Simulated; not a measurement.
**RbAl2: one candidate of a structure search**

Aim: relax a trial structure of RbAl2 and see where it ends.

Computed with an electronic-structure code (DFT PBE, scalar-relativistic, plane waves, PAW, unless a step's input says otherwise).

### Step 1. The starting structure

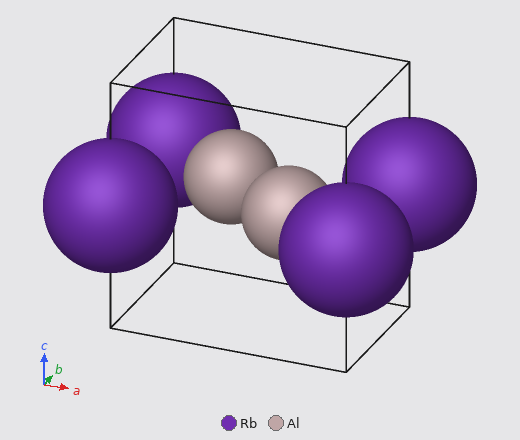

Start, viewed slightly off an axis; rubidium purple, aluminium light grey. Atoms on the faces are drawn again on the opposite ones.

Structure file:

```
CELL_PARAMETERS angstrom
4.70741 0.00000 0.00000
-2.35371 4.07674 0.00000
0.00000 0.00000 3.74891
ATOMIC_POSITIONS crystal
Rb 0.00000 0.00000 0.50000
Al 0.66667 0.33333 0.50000
Al 0.33333 0.66667 0.50000
```

The cell is invented: random cell by space group and Wyckoff sites (P6/mmm, No. 191). The dimensions are guesses.

### Step 2. Probe: one point on a coarse mesh

input.yaml

```yaml
crystal:
  lattice:
    - [4.70741073, 0.0, 0.0]
    - [-2.35370536, 4.07673728, 0.0]
    - [0.0, 0.0, 3.74891052]
  atoms:
    - { symbol: Rb, position: [0.0, 0.0, 0.5] }
    - { symbol: Al, position: [0.66666667, 0.33333333, 0.5] }
    - { symbol: Al, position: [0.33333333, 0.66666667, 0.5] }
basis:
  ecutwfc: 420
kpoints:
  mp_grid: { grid: [6, 6, 4] }
hamiltonian:
  xc: pbe
scf:
  occupations: { method: gaussian, width: 0.1 }
  lower_state_search: "off"
output:
  forces: true
  stress: true
  eigenvalues: true
```

Launch:

```bash
> dft run input.yaml --threads 1 --pin off --max-ram 2560MiB --backend cpu --events-out ev --progress --plain --runs-dir out
```

Log, shortened:

```text
[...]
SCF converged after 6 iterations
Free energy (F): -4337.890064 eV
[...]
E sigma→0 (E₀):  -4337.883991 eV
Entropy (-TS):   -0.012147 eV (-4.049 meV/atom)
Fermi energy:    6.578567 eV
[...]
--- Forces (eV/Å), atoms counted from 1 ---
  atom   1  Rb     0.00000000    -0.00000000     0.00000000
  atom   2  Al    -0.00000000    -0.00000000    -0.00000000
  atom   3  Al    -0.00000000     0.00000000     0.00000000
[...]
--- Stress (GPa, compression-positive) ---
       27.661711       0.000000       0.000000
        0.000000      27.661711       0.000000
        0.000000       0.000000      -3.518931
  P = ⅓ Tr σ = 17.2682 GPa (172.682 kbar)
--- Band table (eV; the first three rows and the last of 21) ---
  k-point 0: bands = ["-21.2324", "-5.8758", "-5.8758", "-4.9924", "-0.6421", "4.8204", "4.8204", "6.7858", "8.4128", "9.2964", "12.2436", "12.2436"]
[...]
```

Wall time 0.81 s (1 thread of Intel Xeon 6975P-C (Granite Rapids), shared host); peak memory 0.35 GiB.

From the probe: pressure 17.3 GPa, largest force 0.00 eV/Å, gap on this mesh none (metal). A guess like this is first relaxed loosely on the coarse mesh.

### Step 3. Coarse relaxation

Changes to input.yaml since step 2:

```diff
@@ -22 +22,6 @@
   eigenvalues: true
+relax:
+  adjacent_minimum: "off"
+  f_tol: 0.04
+  max_steps: 70
+  cell: { stress_tol: 0.4 }
```

Launch:

```bash
> dft run input.yaml --threads 1 --pin off --max-ram 2560MiB --backend cpu --events-out ev --progress --plain --runs-dir out
```

Log:

```text
Warning: RAYON_NUM_THREADS=1 ignored (pool sized by the plan → 1); use --threads N
Engine: dft, x86_64-unknown-linux-gnu
Pseudopotentials: kind: paw
Pseudopotential: Rb, paw, valence charge 9, recommended cutoff 420 eV (normal), Rb.paw
Pseudopotential: Al, paw, valence charge 3, recommended cutoff 420 eV (normal), Al.paw
Functional definition: PBE
  parameter kappa = 0.804
  parameter beta = 0.06672455060314922
  exchange = pbe_x(kappa = kappa, mu = beta*pi^2/3)
  correlation = pbe_c(beta = beta)
Crystal: 3 atoms, lattice volume = 71.945 Å³
Basis set: ecut = 420 eV, 1375 PW (Γ), exchange–correlation on 64×64×54 points (8 copies of the dense FFT grid, shifted against one another)
Bands: 12, of which v1, the nominal top of the filled ones, is band 8 counted from 1 (7 counted from 0)
Symmetry: 24 space group operations
Space group: P6/mmm (ITA 191), of the structure as read, at distance tolerance 4.2e-5 Å
k-points: 21 of 144
Non-local potential: Rb, projectors of the file, l = 0: 3, l = 1: 2, l = 2: 2
Non-local potential: Al, projectors of the file, l = 0: 2, l = 1: 2, l = 2: 1
PAW form: soft (Blöchl's): semilocal exchange-correlation on the pseudo side does not see the compensation charge
PAW one-centre angular grid: Rb, 110 points (default); XC on 64 Gauss nodes
PAW one-centre angular grid: Al, 110 points (default); XC on 64 Gauss nodes
Initial density: superposition of atomic densities (neutral atoms: chi_scale 0, normalization atom), corrected by the library's trained network
Initial wavefunctions: pseudopotential atomic-orbital guess
Functional: x = pbe(κ = 0.804, μ = 0.2195149727645171), c = pbe(β = 0.06672455060314922)
SCF iter   1: F=—  HF=-4337.892305 eV  |F-HF|=—  |Δ(HF+E_count)|=         —  Δρ=2.60e-3  dr2=7.03e-3  ethr=1.77e-3  ⟨swp⟩=6.0  Hψ=1875  notcnv=0
preconditioner: auto → none  [insulator: Δε(μ)=0.149 eV  Ē_g=10.126 eV  σ=0.100 eV  W_gap=0.67  n_scr=8 (ndim 8)  ℏωp=15.8 eV  f_vac=0.000  D(μ)=2.43/eV (n_scr^D=20)  ε∞_Penn≈3.4]
SCF iter   2: F=—  HF=-4337.890248 eV  |F-HF|=—  |Δ(HF+E_count)|=   2.06e-3  Δρ=1.21e-3  dr2=9.02e-4  ethr=4.69e-5  ⟨swp⟩=2.0  Hψ=481  notcnv=0
SCF iter   3: F=—  HF=-4337.890101 eV  |F-HF|=—  |Δ(HF+E_count)|=   1.47e-4  Δρ=2.10e-4  dr2=2.92e-5  ethr=6.02e-6  ⟨swp⟩=2.0  Hψ=401  notcnv=0
SCF iter   4: F=—  HF=-4337.890064 eV  |F-HF|=—  |Δ(HF+E_count)|=   3.71e-5  Δρ=5.47e-5  dr2=1.10e-6  ethr=1.95e-7  ⟨swp⟩=2.6  Hψ=396  notcnv=0
iter 5 did not close the SCF: its close was put off for the readings that it lacked (scf_convergence_deferred on its scf_iter line)
SCF iter   5: F=-4337.890064 eV  HF=-4337.890064 eV  |F-HF|=2.24e-8  |Δ(HF+E_count)|=   5.44e-7  Δρ=1.15e-5  dr2=6.36e-8  ethr=7.33e-9  ⟨swp⟩=2.7  Hψ=386  notcnv=0
SCF iter   6: F=-4337.890064 eV  HF=-4337.890064 eV  |F-HF|=3.06e-10  |Δ(HF+E_count)|=   3.70e-8  Δρ=1.44e-6  dr2=7.76e-10  ethr=4.24e-10  ⟨swp⟩=4.6  Hψ=1186  notcnv=0
SCF 1 converged in 6 iterations: F = -4337.890064 eV  dr2 = 7.76e-10
relax step   1: F+E_penalty+E_count = -4337.89006435 eV  Δ(F+E_penalty+E_count) = +0.000e0 eV  max|allowed force component| = 3.084e-17 eV/Å  Δτ_max = 0.0000 Å  P = +17.268 GPa  Ω = 71.945 Å³  (6 SCF iters, dr2 threshold 1.00e-7 eV, accepted)
Crystal: 3 atoms, lattice volume = 78.468 Å³
Basis set: ecut = 420 eV, 1555 PW (Γ), exchange–correlation on 64×64×54 points (8 copies of the dense FFT grid, shifted against one another)
Initial density: handed on by an earlier stage of this run
Initial wavefunctions: those handed on with the density
iter 1 solved again at ethr=2.83e-4 eV; its pass at ethr=3.10e-3 eV (dr2=4.24e-2 eV) is discarded
SCF iter   1: F=—  HF=-4338.898289 eV  |F-HF|=—  |Δ(HF+E_count)|=         —  Δρ=5.16e-3  dr2=4.33e-2  ethr=2.83e-4  ⟨swp⟩=1.0  Hψ=1956  notcnv=0
preconditioner: auto → none  [insulator: Δε(μ)=0.107 eV  Ē_g=9.849 eV  σ=0.100 eV  W_gap=0.53  n_scr=8 (ndim 8)  ℏωp=15.1 eV  f_vac=0.000  D(μ)=1.93/eV (n_scr^D=8)  ε∞_Penn≈3.4]
SCF iter   2: F=—  HF=-4338.880421 eV  |F-HF|=—  |Δ(HF+E_count)|=   1.79e-2  Δρ=1.32e-3  dr2=1.85e-3  ethr=2.83e-4  ⟨swp⟩=2.7  Hψ=466  notcnv=0
SCF iter   3: F=—  HF=-4338.879688 eV  |F-HF|=—  |Δ(HF+E_count)|=   7.33e-4  Δρ=3.78e-4  dr2=1.17e-4  ethr=1.23e-5  ⟨swp⟩=2.3  Hψ=364  notcnv=0
SCF iter   4: F=—  HF=-4338.879593 eV  |F-HF|=—  |Δ(HF+E_count)|=   9.49e-5  Δρ=7.50e-5  dr2=4.05e-6  ethr=7.78e-7  ⟨swp⟩=2.1  Hψ=352  notcnv=0
SCF iter   5: F=-4338.879592 eV  HF=-4338.879592 eV  |F-HF|=1.43e-8  |Δ(HF+E_count)|=   9.78e-7  Δρ=1.28e-5  dr2=6.21e-8  ethr=2.00e-9  ⟨swp⟩=7.2  Hψ=1522  notcnv=0
SCF 2 converged in 5 iterations: F = -4338.879592 eV  dr2 = 6.21e-8
relax step   2: F+E_penalty+E_count = -4338.87959232 eV  Δ(F+E_penalty+E_count) = -9.895e-1 eV  max|allowed force component| = 4.934e-17 eV/Å  Δτ_max = 0.0000 Å  P = +9.954 GPa  Ω = 78.468 Å³  energy of the carried Pulay correction = -1.088e-3 eV  (5 SCF iters, dr2 threshold 3.00e-7 eV, accepted)
Crystal: 3 atoms, lattice volume = 83.855 Å³
Basis set: ecut = 420 eV, 1651 PW (Γ), exchange–correlation on 64×64×54 points (8 copies of the dense FFT grid, shifted against one another)
iter 1 solved again at ethr=1.91e-4 eV; its pass at ethr=3.10e-3 eV (dr2=2.86e-2 eV) is discarded
SCF iter   1: F=—  HF=-4339.527698 eV  |F-HF|=—  |Δ(HF+E_count)|=         —  Δρ=4.15e-3  dr2=2.95e-2  ethr=1.91e-4  ⟨swp⟩=1.7  Hψ=1983  notcnv=0
preconditioner: auto → none  [metal: Δε(μ)=0.113 eV  Ē_g=9.708 eV  σ=0.100 eV  W_gap=0.46  n_scr=8 (ndim 8)  ℏωp=14.6 eV  f_vac=0.000  D(μ)=2.10/eV (n_scr^D=8)]
SCF iter   2: F=—  HF=-4339.516043 eV  |F-HF|=—  |Δ(HF+E_count)|=   1.17e-2  Δρ=1.34e-3  dr2=2.11e-3  ethr=1.91e-4  ⟨swp⟩=2.8  Hψ=389  notcnv=0
SCF iter   3: F=—  HF=-4339.515304 eV  |F-HF|=—  |Δ(HF+E_count)|=   7.39e-4  Δρ=3.13e-4  dr2=7.80e-5  ethr=1.40e-5  ⟨swp⟩=2.2  Hψ=345  notcnv=0
SCF iter   4: F=—  HF=-4339.515286 eV  |F-HF|=—  |Δ(HF+E_count)|=   1.78e-5  Δρ=7.03e-5  dr2=3.14e-6  ethr=5.20e-7  ⟨swp⟩=2.2  Hψ=385  notcnv=0
SCF iter   5: F=-4339.515286 eV  HF=-4339.515286 eV  |F-HF|=9.15e-9  |Δ(HF+E_count)|=   1.40e-7  Δρ=5.25e-6  dr2=1.68e-8  ethr=2.00e-9  ⟨swp⟩=7.2  Hψ=1516  notcnv=0
SCF 3 converged in 5 iterations: F = -4339.515286 eV  dr2 = 1.68e-8
relax step   3: F+E_penalty+E_count = -4339.51528564 eV  Δ(F+E_penalty+E_count) = -6.357e-1 eV  max|allowed force component| = 2.776e-17 eV/Å  Δτ_max = 0.0000 Å  P = +5.049 GPa  Ω = 83.855 Å³  energy of the carried Pulay correction = -1.946e-3 eV  (5 SCF iters, dr2 threshold 3.00e-7 eV, accepted)
[... 10 lines left out ...]
relax step   4: F+E_penalty+E_count = -4339.96663318 eV  Δ(F+E_penalty+E_count) = -4.513e-1 eV  max|allowed force component| = 1.450e-17 eV/Å  Δτ_max = 0.0000 Å  P = +1.747 GPa  Ω = 86.894 Å³  energy of the carried Pulay correction = -2.454e-3 eV  (5 SCF iters, dr2 threshold 3.00e-7 eV, accepted)
[... 10 lines left out ...]
relax step   5: F+E_penalty+E_count = -4340.25504635 eV  Δ(F+E_penalty+E_count) = -2.884e-1 eV  max|allowed force component| = 5.831e-18 eV/Å  Δτ_max = 0.0000 Å  P = +0.913 GPa  Ω = 86.122 Å³  energy of the carried Pulay correction = -2.412e-3 eV  (5 SCF iters, dr2 threshold 3.00e-7 eV, accepted)
[... 11 lines left out ...]
relax step   6: F+E_penalty+E_count = -4340.47341020 eV  Δ(F+E_penalty+E_count) = -2.184e-1 eV  max|allowed force component| = 8.481e-18 eV/Å  Δτ_max = 0.0000 Å  P = +0.847 GPa  Ω = 84.365 Å³  energy of the carried Pulay correction = -2.224e-3 eV  (6 SCF iters, dr2 threshold 3.00e-7 eV, accepted)
[... 10 lines left out ...]
relax step   7: F+E_penalty+E_count = -4340.53905934 eV  Δ(F+E_penalty+E_count) = -6.565e-2 eV  max|allowed force component| = 4.626e-18 eV/Å  Δτ_max = 0.0000 Å  P = +1.683 GPa  Ω = 82.597 Å³  energy of the carried Pulay correction = -2.029e-3 eV  (5 SCF iters, dr2 threshold 3.00e-7 eV, accepted)
[... 9 lines left out ...]
relax step   8: F+E_penalty+E_count = -4340.55618558 eV  Δ(F+E_penalty+E_count) = -1.713e-2 eV  max|allowed force component| = 4.240e-18 eV/Å  Δτ_max = 0.0000 Å  P = +0.886 GPa  Ω = 84.262 Å³  energy of the carried Pulay correction = -2.253e-3 eV  (4 SCF iters, dr2 threshold 3.00e-7 eV, accepted)
[... 9 lines left out ...]
relax step   9: F+E_penalty+E_count = -4340.56631258 eV  Δ(F+E_penalty+E_count) = -1.013e-2 eV  max|allowed force component| = 1.836e-17 eV/Å  Δτ_max = 0.0000 Å  P = +0.042 GPa  Ω = 87.228 Å³  energy of the carried Pulay correction = -2.685e-3 eV  (4 SCF iters, dr2 threshold 3.00e-7 eV, accepted)
Basis set: ecut = 420 eV, 1677 PW (Γ), exchange–correlation on 80×80×40 points (8 copies of the dense FFT grid, shifted against one another)
Initial wavefunctions: pseudopotential atomic-orbital guess (no wavefunctions were taken with the density)
iter 1 solved again at ethr=8.78e-7 eV; its pass at ethr=3.10e-3 eV (dr2=1.32e-4 eV) is discarded
SCF iter   1: F=—  HF=-4340.602029 eV  |F-HF|=—  |Δ(HF+E_count)|=         —  Δρ=3.75e-4  dr2=3.03e-5  ethr=8.78e-7  ⟨swp⟩=3.0  Hψ=2536  notcnv=0
preconditioner: auto → none  [insulator: Δε(μ)=0.165 eV  Ē_g=9.830 eV  σ=0.100 eV  W_gap=0.55  n_scr=6 (ndim 8)  ℏωp=14.3 eV  f_vac=0.000  D(μ)=1.65/eV (n_scr^D=6)  ε∞_Penn≈3.1]
SCF iter   2: F=—  HF=-4340.602112 eV  |F-HF|=—  |Δ(HF+E_count)|=   8.34e-5  Δρ=1.92e-4  dr2=5.32e-6  ethr=2.02e-7  ⟨swp⟩=2.0  Hψ=364  notcnv=0
SCF iter   3: F=—  HF=-4340.602173 eV  |F-HF|=—  |Δ(HF+E_count)|=   6.10e-5  Δρ=3.26e-5  dr2=2.25e-7  ethr=3.54e-8  ⟨swp⟩=2.4  Hψ=358  notcnv=0
SCF iter   4: F=—  HF=-4340.602178 eV  |F-HF|=—  |Δ(HF+E_count)|=   4.79e-6  Δρ=7.24e-6  dr2=1.02e-8  ethr=1.50e-9  ⟨swp⟩=2.5  Hψ=399  notcnv=0
SCF iter   5: F=-4340.602178 eV  HF=-4340.602178 eV  |F-HF|=2.36e-10  |Δ(HF+E_count)|=   9.36e-8  Δρ=4.56e-7  dr2=9.47e-11  ethr=1.28e-11  ⟨swp⟩=6.0  Hψ=1176  notcnv=0
SCF 10 converged in 5 iterations: F = -4340.602178 eV  dr2 = 9.47e-11
relax step  10: F+E_penalty+E_count = -4340.60217819 eV  Δ(F+E_penalty+E_count) = -3.587e-2 eV  max|allowed force component| = 1.807e-17 eV/Å  Δτ_max = 0.0000 Å  P = +0.298 GPa  Ω = 87.228 Å³  stress off target by 3.17e-1 GPa  SCF on the basis re-selected at this cell (its energy is not comparable with the rows above)  (5 SCF iters)
basis re-selected at this cell: Δ(F+E_penalty+E_count) = -3.587e-2 eV, ΔP = +0.255 GPa vs the last step (what re-selecting the basis moved, of the pressure what is left beyond the Pulay correction that the steps carried, after the strain that the cell walked since its last selection, with what the two solves' SCF thresholds leave and, on support functions, any second-order correction that the steps lacked; it is no measure of the basis error at this ecutwfc). The dense FFT grid was sized anew with the basis: this SCF ran on 40×40×20 points, the steps before it on 32×32×27, so part of this shift can come from that change (see relax.cell in the input reference). This SCF's stress stands 3.17e-1 GPa from its target on what of the cell is left free (relax.cell.stress_tol is 4.00e-1 GPa) and its largest allowed force component is 1.81e-17 eV/Å (relax.f_tol is 4.00e-2 eV/Å): within both
SCF converged after 5 iterations
Free energy (F): -4340.602178 eV
Harris-Foulkes:  -4340.602178 eV  (|F-HF|=2.36e-10)
Internal energy: -4340.593939 eV  (E = F + TS)
E sigma→0 (E₀):  -4340.598059 eV
Entropy (-TS):   -0.008239 eV (-2.746 meV/atom)
Fermi energy:    5.318154 eV
--- Per-component energies (eV) ---
  E_band       = -73.284665
  E_kinetic    = 231.787015
  E_local      = -616.363968  (includes V_loc(G=0)·N_el)
  E_nonlocal   = 195.569417
  E_hartree    = 175.002047
  E_xc         = -206.633332
  E_vxc        = -190.295460  (∫ρ·V_xc dr)
  E_paw        = -3552.306853  (= ΣΔE_a)
  E_vpaw       = -43.985831  (= ΣTr[D̂ρ^β])
  E_aug_tail   = -0.000005  (compensation charges beyond the density's cutoff)
  E_ewald      = -567.648259
  E_smearing   = -0.008239  (= −TS)
  E_closure    = -0.000000  (closes the sum)
  Σ components = -4340.602178   (vs F -4340.602178, Δ=0.00e0)
--- Forces (eV/Å), atoms counted from 1 ---
  atom   1  Rb     0.00000000    -0.00000000     0.00000000
  atom   2  Al     0.00000000    -0.00000000    -0.00000000
  atom   3  Al    -0.00000000     0.00000000     0.00000000
  max |Σ_I F_I| component: 2.31e-18 eV/Å
--- Stress (GPa, compression-positive) ---
        0.288007      -0.000000       0.000000
       -0.000000       0.288007       0.000000
        0.000000       0.000000       0.317137
  P = ⅓ Tr σ = 0.2977 GPa (2.977 kbar)
--- Band table (eV; the first three rows and the last of 21) ---
  k-point 0: bands = ["-23.3392", "-7.4524", "-7.4524", "-5.8162", "-1.7814", "1.7834", "3.4584", "3.4584", "6.9597", "6.9597", "8.2566", "10.6718"]
  k-point 1: bands = ["-23.0902", "-7.5537", "-7.1896", "-7.1896", "-0.7393", "2.8114", "4.3826", "4.3826", "7.2416", "7.3813", "7.3813", "10.5566"]
  k-point 2: bands = ["-22.8188", "-8.9487", "-6.9029", "-6.9029", "1.6918", "3.0647", "5.7511", "5.8835", "6.1889", "6.1889", "7.4340", "7.4340"]
  k-point 20: bands = ["-22.8182", "-8.9434", "-6.9287", "-6.9287", "3.2313", "3.2313", "3.7346", "3.7346", "5.6736", "8.2919", "8.4338", "8.4338"]
--- Relaxed structure (9 steps of the walk, 9 accepted, 1 SCFs on fresh bases) ---
  F+E_penalty+E_count = -4340.60217819 eV   max|allowed force component| = 1.807e-17 eV/Å   (the final SCF, on the basis selected at the relaxed cell)
  cell:  # Å, volume = 87.2279 Å³
    - [5.8200182074758375, -3.569041652043007e-9, -1.3078979675683914e-33]
    - [-2.9100091006470383, 5.0402836199465675, 6.539489830896005e-34]
    - [-4.050628196106335e-34, 1.1573223417446672e-34, 2.973555606437307]
  atoms:
    - { symbol: Rb, position: [2.0270871767332636e-35, -3.6169613384672346e-35, 0.5] }
    - { symbol: Al, position: [0.6666666666666667, 0.33333333333333337, 0.5] }
    - { symbol: Al, position: [0.3333333333333334, 0.6666666666666667, 0.5] }
```

Wall time 7.8 s (1 thread of Intel Xeon 6975P-C (Granite Rapids), shared host); peak memory 0.39 GiB.

Step by step:

```csv
step,energy from step 1 (eV/cell),largest force component (eV/Å),pressure (GPa),volume (Å³)
1,0.0000,0.0000,17.27,71.94
2,-0.9895,0.0000,9.95,78.47
3,-1.6252,0.0000,5.05,83.86
4,-2.0766,0.0000,1.75,86.89
5,-2.3650,0.0000,0.91,86.12
6,-2.5833,0.0000,0.85,84.37
7,-2.6490,0.0000,1.68,82.60
8,-2.6661,0.0000,0.89,84.26
9,-2.6762,0.0000,0.04,87.23
10,-2.7121,0.0000,0.30,87.23
```

Step 1 is the start. Step 10 repeats the geometry before it on a plane-wave basis chosen anew for that cell, so its energy need not be comparable with the rows above.

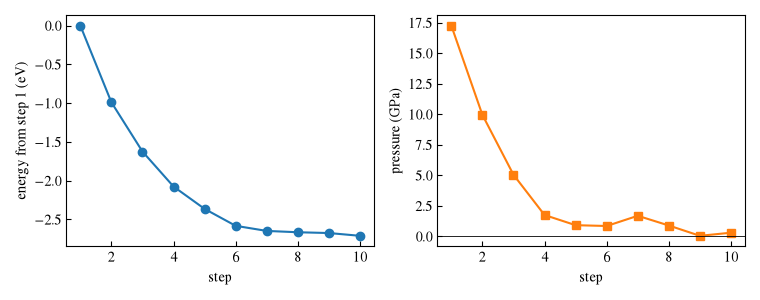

Energy and pressure along the relaxation.

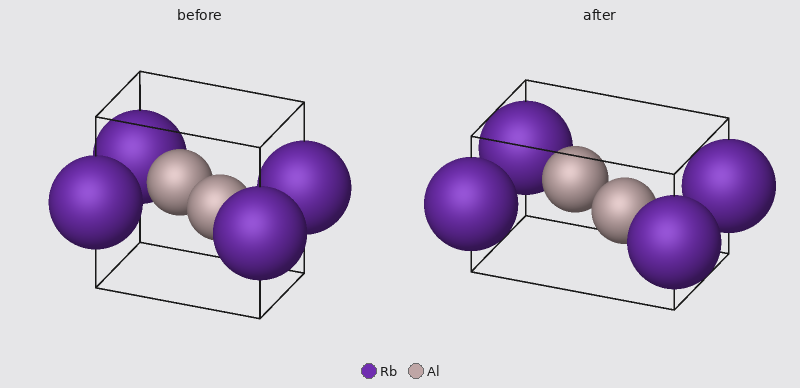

Before and after, at one scale.

|  | before | after | change |
| --- | --- | --- | --- |
| a (Å) | 4.707 | 5.820 | +23.6 % |
| b (Å) | 4.707 | 5.820 | +23.6 % |
| c (Å) | 3.749 | 2.974 | -20.7 % |
| volume (Å³/atom) | 23.98 | 29.08 | +21.2 % |
| shortest distance (Å) | 2.718 | 2.974 | +9.4 % |
| space group (0.01 Å) | P6/mmm | P6/mmm | same |

Forces and stress were held to the start's 24 operations: a distortion of lower symmetry was not tested.

### Step 4. Coarse relaxation, continued

The end of the coarse run is made exact in the group found at a tolerance of 0.06 Å and reduced to its primitive cell.

input.yaml

```yaml
crystal:
  lattice:
    - [5.8200182075, 0.0, 0.0]
    - [-2.9100091037, 5.0402836182, 0.0]
    - [0.0, 0.0, 2.9735556064]
  atoms:
    - { symbol: Rb, position: [0.0, 0.0, 0.5] }
    - { symbol: Al, position: [0.6666666667, 0.3333333333, 0.5] }
    - { symbol: Al, position: [0.3333333333, 0.6666666667, 0.5] }
basis:
  ecutwfc: 420
kpoints:
  mp_grid: { grid: [3, 3, 6] }
hamiltonian:
  xc: pbe
scf:
  occupations: { method: gaussian, width: 0.1 }
  lower_state_search: "off"
output:
  forces: true
  stress: true
  eigenvalues: true
relax:
  adjacent_minimum: "off"
  f_tol: 0.04
  max_steps: 70
  cell: { stress_tol: 0.4 }
```

Launch:

```bash
> dft run input.yaml --threads 1 --pin off --max-ram 2560MiB --backend cpu --events-out ev --progress --plain --runs-dir out
```

Log, shortened:

```text
Warning: RAYON_NUM_THREADS=1 ignored (pool sized by the plan → 1); use --threads N
[...]
[... 4 set-up lines as earlier in the session ...]
[...]
Crystal: 3 atoms, lattice volume = 87.228 Å³
Basis set: ecut = 420 eV, 1677 PW (Γ), exchange–correlation on 80×80×40 points (8 copies of the dense FFT grid, shifted against one another)
Bands: 12, of which v1, the nominal top of the filled ones, is band 8 counted from 1 (7 counted from 0)
[... 1 set-up line as earlier in the session ...]
Space group: P6/mmm (ITA 191), of the structure as read, at distance tolerance 4.4e-5 Å
k-points: 12 of 54
[...]
SCF iter   1: F=—  HF=-4340.363690 eV  |F-HF|=—  |Δ(HF+E_count)|=         —  Δρ=1.80e-3  dr2=4.41e-3  ethr=1.77e-3  ⟨swp⟩=7.3  Hψ=1045  notcnv=0
[...]
        0.108911       0.000000       0.000000
        0.000000       0.108911       0.000000
        0.000000       0.000000       0.308726
  P = ⅓ Tr σ = 0.1755 GPa (1.755 kbar)
--- Band table (eV; the first three rows and the last of 12) ---
  k-point 0: bands = ["-23.4940", "-7.5715", "-7.5715", "-5.6992", "-1.9245", "1.3401", "3.3144", "3.3144", "6.6136", "6.6136", "8.2676", "10.1623"]
[...]
--- Relaxed structure (2 steps of the walk, 2 accepted, 1 SCFs on fresh bases) ---
  F+E_penalty+E_count = -4340.39763523 eV   max|allowed force component| = 6.168e-18 eV/Å   (the final SCF, on the basis selected at the relaxed cell)
  cell:  # Å, volume = 88.4342 Å³
    - [5.926934880055773, -2.9397655481895805e-11, 0.0]
    - [-2.963467440002427, 5.132876172719072, 0.0]
    - [0.0, 0.0, 2.9068958686243596]
  atoms:
    - { symbol: Rb, position: [6.845818330528188e-35, 3.396510708604396e-35, 0.49999999999999994] }
    - { symbol: Al, position: [0.6666666666666667, 0.33333333333333337, 0.49999999999999994] }
    - { symbol: Al, position: [0.3333333333333334, 0.6666666666666667, 0.49999999999999994] }
```

It took 1.8 s on 1 thread of Intel Xeon 6975P-C (Granite Rapids), shared host; peak memory 0.37 GiB.

Relaxation path:

```
step  energy from step 1 (eV/cell)  largest force component (eV/Å)  pressure (GPa)  volume (Å³)
   1                        0.0000                          0.0000            0.37        87.23
   2                       -0.0335                          0.0000            0.17        88.43
   3                       -0.0338                          0.0000            0.18        88.43
```

Step 1 is the start. Step 3 repeats the geometry before it on a plane-wave basis chosen anew for that cell, so its energy need not be comparable with the rows above.

|  | before | after | change |
| --- | --- | --- | --- |
| a (Å) | 5.820 | 5.927 | +1.8 % |
| b (Å) | 5.820 | 5.927 | +1.8 % |
| c (Å) | 2.974 | 2.907 | -2.2 % |
| volume (Å³/atom) | 29.08 | 29.48 | +1.4 % |
| shortest distance (Å) | 2.974 | 2.907 | -2.2 % |
| space group (0.01 Å) | P6/mmm | P6/mmm | same |

The run keeps the 24 symmetry operations of the start, so it could not have lowered the symmetry.

(Part 1 of 2 ends here.)
